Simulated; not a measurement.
GaH2Cl: molecular dynamics (part 1 of 3)

System: GaH2Cl.
Method: RKS B3LYP/def2-SVP.

It belongs to a series of runs on one base structure; here: dynamics from the highest image of the converged band. Figures and captions count atoms from 1; the log counts them from 0 in places.

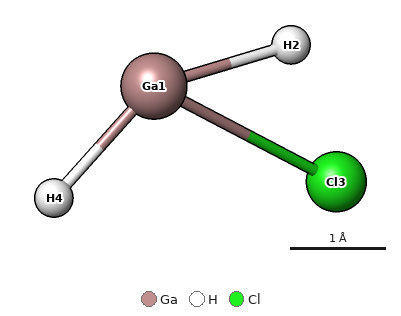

Fig. 1: The structure as given in the input (ball-and-stick view, seen at a tilt; atoms are numbered from 1 in the order of the input). Sticks mark near contacts. Bond lengths as drawn: Cl–Ga 2.60 Å and Ga–H 1.60 to 1.66 Å.

### Input
```yaml
crystal:
  periodic: [false, false, false]
  atoms:
    - { symbol: Ga, position_ang: [-0.351931, 0.0, 0.492207] }
    - { symbol: H, position_ang: [1.032602, 0.0, 1.405587] }
    - { symbol: Cl, position_ang: [2.235551, 0.0, 0.216924] }
    - { symbol: H, position_ang: [-0.958522, 0.0, -0.984518] }
basis:
  gaussian: { orbitals: def2-SVP }
hamiltonian:
  xc: b3lyp
md:
  timestep: 0.5
  n_steps: 200
  ensemble: nve
  temperature: 300.0
  initial_velocities: maxwell_boltzmann
  seed: 9030
```

Machine: 1 thread of Arm Neoverse V1, 24 GiB of memory available, shared host.

Launched with:
```bash
dft run input.yaml --threads 1 --pin off --max-ram 2048MiB --backend cpu --events-out ev --progress --plain --runs-dir out
```

### The program's output
```
Engine: dft, aarch64-unknown-linux-gnu
Functional definition: B3LYP
  parameter a0 = 0.2
  parameter ax = 0.72
  parameter ac = 0.81
  exchange = (1 - a0 - ax)*slater_x + ax*b88_x + a0*exact_x
  correlation = (1 - ac)*vwn_rpa_c + ac*lyp_c
619 factors; integrals over basis functions are off by at most 3.8e-4 eV
mean field evaluation 1: about -64921.7446 eV, gradient 2.5e1 eV
mean field evaluation 2: about -64916.5953 eV, gradient 4.9e1 eV
mean field evaluation 4: about -64923.1285 eV, gradient 2.6e0 eV
mean field evaluation 8: about -64923.1468 eV, gradient 2.3e-2 eV
mean field evaluation 16: about -64923.1468 eV, gradient 7.0e-6 eV
mean field -64923.14675982 eV, -2385.8816369340 hartree, gradient 7.0e-6 eV, S^2 0.000000; 0 other end points of the search recorded, 0 dependent functions left out
the calculation of the forces begins
reference -64923.14696108 eV, -2385.8816443303 hartree; 25, 25 occupied and 35, 35 virtual orbitals, 619 factors
md step     0: t =     0.00 fs  T =   300.0 K  F+E_penalty+E_count = -64923.14675982 eV  E_kin = 0.077556 eV  conserved = -64923.06920382 eV  (26 SCF iters)
these checks for a lower state are left out or cut short: starts, cluster_reference, orbital_swaps, neighbouring_geometries, increment
619 factors; integrals over basis functions are off by at most 3.8e-4 eV
mean field -64923.14664840 eV, -2385.8816328395 hartree, gradient 5.7e-5 eV, S^2 0.000000; 0 other end points of the search recorded, 0 dependent functions left out
the calculation of the forces begins
reference -64923.14684974 eV, -2385.8816402384 hartree; 25, 25 occupied and 35, 35 virtual orbitals, 619 factors
md step     1: t =     0.50 fs  T =   299.6 K  F+E_penalty+E_count = -64923.14664840 eV  E_kin = 0.077444 eV  conserved = -64923.06920391 eV  (24 SCF iters)
[... from here on the SCF iterations and repeated set-up lines of each step are left out, up to the last step ...]
md step     2: t =     1.00 fs  T =   298.6 K  F+E_penalty+E_count = -64923.14640073 eV  E_kin = 0.077199 eV  conserved = -64923.06920206 eV  (24 SCF iters)
md step     3: t =     1.50 fs  T =   297.3 K  F+E_penalty+E_count = -64923.14605369 eV  E_kin = 0.076856 eV  conserved = -64923.06919755 eV  (24 SCF iters)
md step     4: t =     2.00 fs  T =   295.9 K  F+E_penalty+E_count = -64923.14568003 eV  E_kin = 0.076489 eV  conserved = -64923.06919120 eV  (24 SCF iters)
md step     5: t =     2.50 fs  T =   294.8 K  F+E_penalty+E_count = -64923.14538436 eV  E_kin = 0.076201 eV  conserved = -64923.06918299 eV  (24 SCF iters)
md step     6: t =     3.00 fs  T =   294.5 K  F+E_penalty+E_count = -64923.14529929 eV  E_kin = 0.076127 eV  conserved = -64923.06917209 eV  (24 SCF iters)
md step     7: t =     3.50 fs  T =   295.6 K  F+E_penalty+E_count = -64923.14558422 eV  E_kin = 0.076423 eV  conserved = -64923.06916135 eV  (24 SCF iters)
md step     8: t =     4.00 fs  T =   298.9 K  F+E_penalty+E_count = -64923.14641097 eV  E_kin = 0.077261 eV  conserved = -64923.06915009 eV  (24 SCF iters)
md step     9: t =     4.50 fs  T =   304.9 K  F+E_penalty+E_count = -64923.14796019 eV  E_kin = 0.078821 eV  conserved = -64923.06913883 eV  (24 SCF iters)
md step    10: t =     5.00 fs  T =   314.4 K  F+E_penalty+E_count = -64923.15041262 eV  E_kin = 0.081285 eV  conserved = -64923.06912798 eV  (24 SCF iters)
md step    11: t =     5.50 fs  T =   328.1 K  F+E_penalty+E_count = -64923.15394307 eV  E_kin = 0.084825 eV  conserved = -64923.06911779 eV  (24 SCF iters)
md step    12: t =     6.00 fs  T =   346.6 K  F+E_penalty+E_count = -64923.15871708 eV  E_kin = 0.089609 eV  conserved = -64923.06910821 eV  (24 SCF iters)
md step    13: t =     6.50 fs  T =   370.5 K  F+E_penalty+E_count = -64923.16489150 eV  E_kin = 0.095792 eV  conserved = -64923.06909916 eV  (23 SCF iters)
md step    14: t =     7.00 fs  T =   400.5 K  F+E_penalty+E_count = -64923.17261843 eV  E_kin = 0.103528 eV  conserved = -64923.06909012 eV  (23 SCF iters)
md step    15: t =     7.50 fs  T =   437.0 K  F+E_penalty+E_count = -64923.18205356 eV  E_kin = 0.112973 eV  conserved = -64923.06908047 eV  (23 SCF iters)
md step    16: t =     8.00 fs  T =   480.8 K  F+E_penalty+E_count = -64923.19336703 eV  E_kin = 0.124298 eV  conserved = -64923.06906950 eV  (23 SCF iters)
md step    17: t =     8.50 fs  T =   532.6 K  F+E_penalty+E_count = -64923.20675564 eV  E_kin = 0.137699 eV  conserved = -64923.06905651 eV  (23 SCF iters)
md step    18: t =     9.00 fs  T =   593.4 K  F+E_penalty+E_count = -64923.22245503 eV  E_kin = 0.153414 eV  conserved = -64923.06904094 eV  (23 SCF iters)
md step    19: t =     9.50 fs  T =   664.3 K  F+E_penalty+E_count = -64923.24074937 eV  E_kin = 0.171727 eV  conserved = -64923.06902253 eV  (26 SCF iters)
md step    20: t =    10.00 fs  T =   746.5 K  F+E_penalty+E_count = -64923.26197711 eV  E_kin = 0.192976 eV  conserved = -64923.06900135 eV  (26 SCF iters)
md step    21: t =    10.50 fs  T =   841.5 K  F+E_penalty+E_count = -64923.28653094 eV  E_kin = 0.217553 eV  conserved = -64923.06897776 eV  (26 SCF iters)
md step    22: t =    11.00 fs  T =   951.2 K  F+E_penalty+E_count = -64923.31485176 eV  E_kin = 0.245899 eV  conserved = -64923.06895297 eV  (28 SCF iters)
md step    23: t =    11.50 fs  T =  1077.2 K  F+E_penalty+E_count = -64923.34741397 eV  E_kin = 0.278486 eV  conserved = -64923.06892842 eV  (27 SCF iters)
md step    24: t =    12.00 fs  T =  1221.6 K  F+E_penalty+E_count = -64923.38470410 eV  E_kin = 0.315798 eV  conserved = -64923.06890619 eV  (28 SCF iters)
md step    25: t =    12.50 fs  T =  1386.0 K  F+E_penalty+E_count = -64923.42719081 eV  E_kin = 0.358302 eV  conserved = -64923.06888859 eV  (28 SCF iters)
md step    26: t =    13.00 fs  T =  1572.1 K  F+E_penalty+E_count = -64923.47528888 eV  E_kin = 0.406410 eV  conserved = -64923.06887853 eV  (28 SCF iters)
md step    27: t =    13.50 fs  T =  1781.1 K  F+E_penalty+E_count = -64923.52931788 eV  E_kin = 0.460439 eV  conserved = -64923.06887893 eV  (28 SCF iters)
md step    28: t =    14.00 fs  T =  2013.6 K  F+E_penalty+E_count = -64923.58945876 eV  E_kin = 0.520566 eV  conserved = -64923.06889279 eV  (27 SCF iters)
md step    29: t =    14.50 fs  T =  2269.8 K  F+E_penalty+E_count = -64923.65570955 eV  E_kin = 0.586787 eV  conserved = -64923.06892299 eV  (28 SCF iters)
md step    30: t =    15.00 fs  T =  2548.6 K  F+E_penalty+E_count = -64923.72784351 eV  E_kin = 0.658872 eV  conserved = -64923.06897150 eV  (28 SCF iters)
md step    31: t =    15.50 fs  T =  2848.3 K  F+E_penalty+E_count = -64923.80537828 eV  E_kin = 0.736339 eV  conserved = -64923.06903899 eV  (28 SCF iters)
md step    32: t =    16.00 fs  T =  3165.8 K  F+E_penalty+E_count = -64923.88756017 eV  E_kin = 0.818434 eV  conserved = -64923.06912643 eV  (28 SCF iters)
md step    33: t =    16.50 fs  T =  3497.3 K  F+E_penalty+E_count = -64923.97335617 eV  E_kin = 0.904123 eV  conserved = -64923.06923274 eV  (28 SCF iters)
md step    34: t =    17.00 fs  T =  3837.7 K  F+E_penalty+E_count = -64924.06146779 eV  E_kin = 0.992113 eV  conserved = -64923.06935484 eV  (28 SCF iters)
md step    35: t =    17.50 fs  T =  4181.0 K  F+E_penalty+E_count = -64924.15037164 eV  E_kin = 1.080882 eV  conserved = -64923.06948957 eV  (28 SCF iters)
md step    36: t =    18.00 fs  T =  4520.9 K  F+E_penalty+E_count = -64924.23836565 eV  E_kin = 1.168731 eV  conserved = -64923.06963416 eV  (27 SCF iters)
md step    37: t =    18.50 fs  T =  4850.1 K  F+E_penalty+E_count = -64924.32362223 eV  E_kin = 1.253841 eV  conserved = -64923.06978149 eV  (25 SCF iters)
md step    38: t =    19.00 fs  T =  5161.5 K  F+E_penalty+E_count = -64924.40428272 eV  E_kin = 1.334358 eV  conserved = -64923.06992480 eV  (25 SCF iters)
md step    39: t =    19.50 fs  T =  5448.3 K  F+E_penalty+E_count = -64924.47855849 eV  E_kin = 1.408500 eV  conserved = -64923.07005854 eV  (25 SCF iters)
md step    40: t =    20.00 fs  T =  5704.2 K  F+E_penalty+E_count = -64924.54482640 eV  E_kin = 1.474654 eV  conserved = -64923.07017243 eV  (25 SCF iters)
md step    41: t =    20.50 fs  T =  5924.0 K  F+E_penalty+E_count = -64924.60173904 eV  E_kin = 1.531477 eV  conserved = -64923.07026220 eV  (25 SCF iters)
md step    42: t =    21.00 fs  T =  6103.9 K  F+E_penalty+E_count = -64924.64829968 eV  E_kin = 1.577977 eV  conserved = -64923.07032274 eV  (25 SCF iters)
md step    43: t =    21.50 fs  T =  6241.5 K  F+E_penalty+E_count = -64924.68391862 eV  E_kin = 1.613564 eV  conserved = -64923.07035479 eV  (24 SCF iters)
md step    44: t =    22.00 fs  T =  6336.3 K  F+E_penalty+E_count = -64924.70841660 eV  E_kin = 1.638058 eV  conserved = -64923.07035824 eV  (24 SCF iters)
md step    45: t =    22.50 fs  T =  6389.0 K  F+E_penalty+E_count = -64924.72200940 eV  E_kin = 1.651672 eV  conserved = -64923.07033720 eV  (25 SCF iters)
md step    46: t =    23.00 fs  T =  6401.7 K  F+E_penalty+E_count = -64924.72525372 eV  E_kin = 1.654959 eV  conserved = -64923.07029520 eV  (28 SCF iters)
md step    47: t =    23.50 fs  T =  6377.6 K  F+E_penalty+E_count = -64924.71898391 eV  E_kin = 1.648746 eV  conserved = -64923.07023747 eV  (28 SCF iters)
md step    48: t =    24.00 fs  T =  6320.8 K  F+E_penalty+E_count = -64924.70423610 eV  E_kin = 1.634066 eV  conserved = -64923.07017022 eV  (28 SCF iters)
md step    49: t =    24.50 fs  T =  6235.8 K  F+E_penalty+E_count = -64924.68216697 eV  E_kin = 1.612070 eV  conserved = -64923.07009743 eV  (28 SCF iters)
md step    50: t =    25.00 fs  T =  6127.0 K  F+E_penalty+E_count = -64924.65398770 eV  E_kin = 1.583964 eV  conserved = -64923.07002329 eV  (28 SCF iters)
md step    51: t =    25.50 fs  T =  5999.4 K  F+E_penalty+E_count = -64924.62090334 eV  E_kin = 1.550952 eV  conserved = -64923.06995108 eV  (28 SCF iters)
md step    52: t =    26.00 fs  T =  5857.1 K  F+E_penalty+E_count = -64924.58406801 eV  E_kin = 1.514185 eV  conserved = -64923.06988333 eV  (28 SCF iters)
md step    53: t =    26.50 fs  T =  5704.5 K  F+E_penalty+E_count = -64924.54455157 eV  E_kin = 1.474730 eV  conserved = -64923.06982142 eV  (28 SCF iters)
md step    54: t =    27.00 fs  T =  5545.2 K  F+E_penalty+E_count = -64924.50331967 eV  E_kin = 1.433554 eV  conserved = -64923.06976588 eV  (28 SCF iters)
md step    55: t =    27.50 fs  T =  5382.6 K  F+E_penalty+E_count = -64924.46122653 eV  E_kin = 1.391509 eV  conserved = -64923.06971741 eV  (28 SCF iters)
md step    56: t =    28.00 fs  T =  5219.5 K  F+E_penalty+E_count = -64924.41901258 eV  E_kin = 1.349338 eV  conserved = -64923.06967503 eV  (28 SCF iters)
md step    57: t =    28.50 fs  T =  5058.3 K  F+E_penalty+E_count = -64924.37731797 eV  E_kin = 1.307680 eV  conserved = -64923.06963759 eV  (28 SCF iters)
md step    58: t =    29.00 fs  T =  4901.3 K  F+E_penalty+E_count = -64924.33670116 eV  E_kin = 1.267097 eV  conserved = -64923.06960427 eV  (28 SCF iters)
md step    59: t =    29.50 fs  T =  4750.4 K  F+E_penalty+E_count = -64924.29765633 eV  E_kin = 1.228083 eV  conserved = -64923.06957341 eV  (28 SCF iters)
md step    60: t =    30.00 fs  T =  4607.4 K  F+E_penalty+E_count = -64924.26063832 eV  E_kin = 1.191095 eV  conserved = -64923.06954333 eV  (22 SCF iters)
md step    61: t =    30.50 fs  T =  4473.8 K  F+E_penalty+E_count = -64924.22608789 eV  E_kin = 1.156575 eV  conserved = -64923.06951289 eV  (27 SCF iters)
md step    62: t =    31.00 fs  T =  4351.6 K  F+E_penalty+E_count = -64924.19445110 eV  E_kin = 1.124970 eV  conserved = -64923.06948107 eV  (28 SCF iters)
md step    63: t =    31.50 fs  T =  4242.4 K  F+E_penalty+E_count = -64924.16619383 eV  E_kin = 1.096746 eV  conserved = -64923.06944750 eV  (27 SCF iters)
md step    64: t =    32.00 fs  T =  4148.2 K  F+E_penalty+E_count = -64924.14180559 eV  E_kin = 1.072392 eV  conserved = -64923.06941324 eV  (27 SCF iters)
md step    65: t =    32.50 fs  T =  4070.9 K  F+E_penalty+E_count = -64924.12178621 eV  E_kin = 1.052406 eV  conserved = -64923.06938010 eV  (27 SCF iters)
md step    66: t =    33.00 fs  T =  4012.3 K  F+E_penalty+E_count = -64924.10661877 eV  E_kin = 1.037268 eV  conserved = -64923.06935098 eV  (27 SCF iters)
md step    67: t =    33.50 fs  T =  3974.2 K  F+E_penalty+E_count = -64924.09672811 eV  E_kin = 1.027398 eV  conserved = -64923.06932990 eV  (27 SCF iters)
md step    68: t =    34.00 fs  T =  3957.5 K  F+E_penalty+E_count = -64924.09242639 eV  E_kin = 1.023105 eV  conserved = -64923.06932101 eV  (27 SCF iters)
md step    69: t =    34.50 fs  T =  3963.1 K  F+E_penalty+E_count = -64924.09385576 eV  E_kin = 1.024528 eV  conserved = -64923.06932773 eV  (27 SCF iters)
md step    70: t =    35.00 fs  T =  3990.4 K  F+E_penalty+E_count = -64924.10094400 eV  E_kin = 1.031592 eV  conserved = -64923.06935159 eV  (27 SCF iters)
md step    71: t =    35.50 fs  T =  4038.4 K  F+E_penalty+E_count = -64924.11339142 eV  E_kin = 1.044002 eV  conserved = -64923.06938989 eV  (27 SCF iters)
md step    72: t =    36.00 fs  T =  4105.2 K  F+E_penalty+E_count = -64924.13071594 eV  E_kin = 1.061278 eV  conserved = -64923.06943763 eV  (26 SCF iters)
md step    73: t =    36.50 fs  T =  4188.7 K  F+E_penalty+E_count = -64924.15235812 eV  E_kin = 1.082874 eV  conserved = -64923.06948381 eV  (27 SCF iters)
md step    74: t =    37.00 fs  T =  4287.2 K  F+E_penalty+E_count = -64924.17784526 eV  E_kin = 1.108332 eV  conserved = -64923.06951349 eV  (27 SCF iters)
md step    75: t =    37.50 fs  T =  4399.9 K  F+E_penalty+E_count = -64924.20697631 eV  E_kin = 1.137458 eV  conserved = -64923.06951877 eV  (27 SCF iters)
md step    76: t =    38.00 fs  T =  4527.4 K  F+E_penalty+E_count = -64924.23993485 eV  E_kin = 1.170436 eV  conserved = -64923.06949901 eV  (27 SCF iters)
md step    77: t =    38.50 fs  T =  4672.0 K  F+E_penalty+E_count = -64924.27726404 eV  E_kin = 1.207795 eV  conserved = -64923.06946868 eV  (24 SCF iters)
md step    78: t =    39.00 fs  T =  4835.9 K  F+E_penalty+E_count = -64924.31962376 eV  E_kin = 1.250171 eV  conserved = -64923.06945258 eV  (26 SCF iters)
md step    79: t =    39.50 fs  T =  5020.4 K  F+E_penalty+E_count = -64924.36736101 eV  E_kin = 1.297873 eV  conserved = -64923.06948848 eV  (27 SCF iters)
md step    80: t =    40.00 fs  T =  5223.5 K  F+E_penalty+E_count = -64924.41997724 eV  E_kin = 1.350375 eV  conserved = -64923.06960175 eV  (27 SCF iters)
md step    81: t =    40.50 fs  T =  5438.4 K  F+E_penalty+E_count = -64924.47574172 eV  E_kin = 1.405944 eV  conserved = -64923.06979818 eV  (27 SCF iters)
md step    82: t =    41.00 fs  T =  5653.6 K  F+E_penalty+E_count = -64924.53162206 eV  E_kin = 1.461566 eV  conserved = -64923.07005603 eV  (26 SCF iters)
md step    83: t =    41.50 fs  T =  5853.7 K  F+E_penalty+E_count = -64924.58362099 eV  E_kin = 1.513288 eV  conserved = -64923.07033337 eV  (27 SCF iters)
md step    84: t =    42.00 fs  T =  6022.1 K  F+E_penalty+E_count = -64924.62742245 eV  E_kin = 1.556840 eV  conserved = -64923.07058262 eV  (26 SCF iters)
md step    85: t =    42.50 fs  T =  6144.1 K  F+E_penalty+E_count = -64924.65913422 eV  E_kin = 1.588371 eV  conserved = -64923.07076354 eV  (26 SCF iters)
md step    86: t =    43.00 fs  T =  6208.6 K  F+E_penalty+E_count = -64924.67590554 eV  E_kin = 1.605050 eV  conserved = -64923.07085521 eV  (26 SCF iters)
md step    87: t =    43.50 fs  T =  6210.0 K  F+E_penalty+E_count = -64924.67626316 eV  E_kin = 1.605407 eV  conserved = -64923.07085658 eV  (26 SCF iters)
md step    88: t =    44.00 fs  T =  6147.9 K  F+E_penalty+E_count = -64924.66014766 eV  E_kin = 1.589367 eV  conserved = -64923.07078086 eV  (27 SCF iters)
md step    89: t =    44.50 fs  T =  6026.9 K  F+E_penalty+E_count = -64924.62872077 eV  E_kin = 1.558071 eV  conserved = -64923.07064967 eV  (26 SCF iters)
md step    90: t =    45.00 fs  T =  5854.7 K  F+E_penalty+E_count = -64924.58404028 eV  E_kin = 1.513553 eV  conserved = -64923.07048702 eV  (26 SCF iters)
md step    91: t =    45.50 fs  T =  5641.3 K  F+E_penalty+E_count = -64924.52870404 eV  E_kin = 1.458393 eV  conserved = -64923.07031080 eV  (26 SCF iters)
```

Time and hardware: the B3LYP/def2-SVP dynamics run behind this (4 atoms in its input) took 4.9 min (wall time) on one thread of Arm Neoverse V1. The machine was shared, so the time is rough. The program was a development build.
